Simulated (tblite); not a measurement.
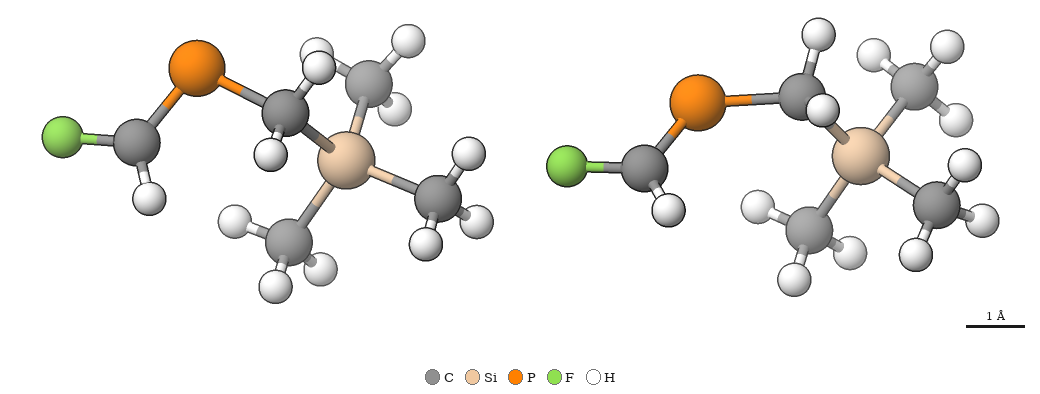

Two geometries of C5H12FPSi, drawn at one scale. One is the start of a relaxation, the other its converged end. A ball-and-stick model, seen at a tilt.

All numbers below come from GFN2-xTB geometry optimisation, gas phase in tblite. 

### Which geometry has the lower energy?

The left one is the relaxed one. The largest move after the best rigid fit is that of an H atom, 1.21 Å. By element the largest moves are H 1.21 Å, F 0.98 Å, C 0.83 Å, P 0.69 Å, Si 0.19 Å. Near-neighbour distances that change, for instance: C–Si 1.830 → 1.906 Å, C–Si 1.852 → 1.927 Å, C–H 1.133 → 1.085 Å, C–Si 1.870 → 1.907 Å. Among the angles between lasting bonds that change: C–P–C 122.0° → 99.2°, F–C–H 120.9° → 111.5°, C–Si–C 116.1° → 108.9°. Among other motions, groups turn about C–Si by about 55°. The energy falls by 23.2 kcal/mol in 150 geometry steps.

Time and hardware: the GFN2-xTB geometry optimisation behind this (20 atoms in its input) took 1.4 s (wall time) on one thread of Arm Neoverse V1, with a peak memory of 0.18 GiB. The host was shared with other jobs, which can slow a run.
